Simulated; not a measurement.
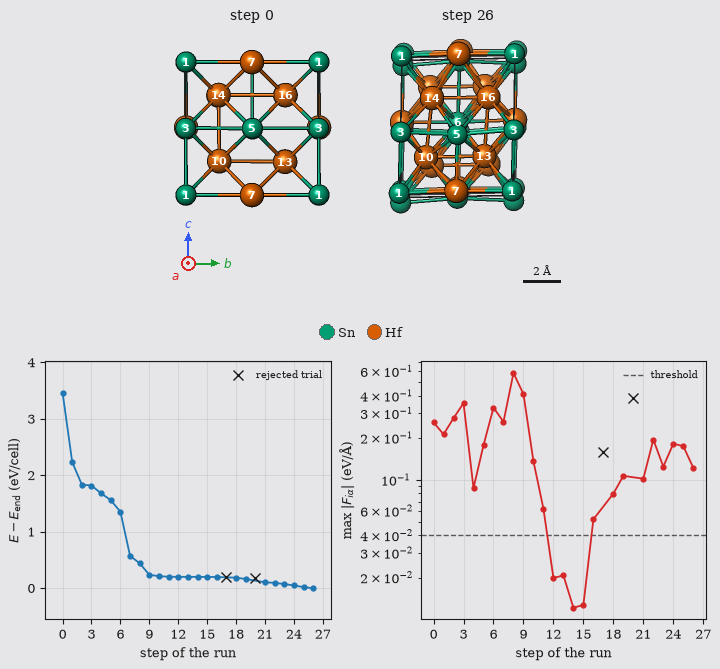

First and last geometry of a relaxation of a crystal of Hf5Sn3 (a generated structure, set up in P1) (coarse preliminary run), with the history of the run. A ball-and-stick model of the cell of the calculation, seen along the a axis.

Case: elements placed on the bcc lattice with unlike neighbours.

All numbers below come from DFT PBE, scalar-relativistic, plane waves, PAW. Set-up: plane-wave cutoff 420 eV; k-point mesh 2 × 2 × 2; occupations gaussian; smearing width 0.1 eV; mesh shifted by (0.5, 0.5, 0.5); no spin polarisation; cell and atoms relaxed; force threshold 0.04 eV/Å; at most 50 steps.

### Did the run converge, and what did it change?

The run was cut off at its time limit before the relaxation converged, so the last structure is only a point on the way. Over 24 accepted moves (26 points after the start) the energy falls by 3.466 eV per cell of the calculation. Largest force component: 0.26 eV/Å at the start, 0.12 eV/Å at the end. Pressure: −9.08 GPa at the start and −0.26 GPa at the end. The line search rejected the trial steps at points 17, 20 of the run. The largest moves relative to the cell, 0.42 Å, are those of Sn and Hf atoms. Largest moves by element: Sn 0.42 Å, Hf 0.42 Å. The volume changes by −10.2 %, with a 7.325 → 7.513 Å (+2.6 %), b 7.325 → 6.227 Å (−15.0 %), c 7.325 → 7.561 Å (+3.2 %), α 90.0° → 87.8°, β 90.0° → 92.3°, γ 90.0° → 92.0°. Some distances before and after: Hf–Hf 3.631 → 4.364 Å, Hf–Hf 3.692 → 3.010 Å, Hf–Sn 3.697 → 3.083 Å, Hf–Hf 3.700 → 3.108 Å. The space group stays P1 (No. 1).

```
step  E − E(0), meV/atom  largest force component, eV/Å  pressure, GPa  volume, Å³/atom      note
   0                0.00                         0.2583          -9.08           24.562          
   1              -76.96                         0.2120           3.88           21.150          
   2             -101.96                         0.2768          -2.63           22.493          
   3             -102.92                         0.3547          -1.11           22.219          
   4             -111.55                         0.0875           0.69           21.768          
   5             -119.15                         0.1773           0.19           21.905          
   6             -131.96                         0.3294           0.33           21.850          
   7             -180.71                         0.2609           0.52           21.784          
   8             -189.09                         0.5823           1.61           21.700          
   9             -201.78                         0.4120          -0.03           21.917          
  10             -203.31                         0.1358          -0.21           21.934          
  11             -203.95                         0.0622          -0.10           21.916          
  12             -204.06                         0.0198           0.01           21.893          
  13             -204.09                         0.0207           0.01           21.893          
  14             -204.11                         0.0122           0.00           21.895          
  15             -204.12                         0.0127           0.00           21.895          
  16             -204.25                         0.0522          -0.01           21.895          
  17             -203.74                         0.1580           0.14           21.894  rejected
  18             -204.97                         0.0798          -0.01           21.903          
  19             -206.45                         0.1070           0.06           21.910          
  20             -205.73                         0.3836           0.32           21.927  rejected
  21             -210.13                         0.1020           0.15           21.945          
  22             -210.70                         0.1943           0.31           21.973          
  23             -212.01                         0.1247          -0.53           22.115          
  24             -213.59                         0.1815           0.56           21.891          
  25             -215.43                         0.1747           0.09           22.018          
  26             -216.62                         0.1221          -0.26           22.062
```

Timing: the PBE cell relaxation behind this (16 atoms in its input) was stopped at its time limit after 10 min of wall time on 4 threads of Arm Neoverse V1, with a peak memory of 1.7 GiB. Command: `dft run input.yaml --threads 4 --pin off --max-ram 9216MiB --backend cpu --events-out ev --progress --plain --runs-dir out`. The host was shared, so the time is rough. The program was a development build.
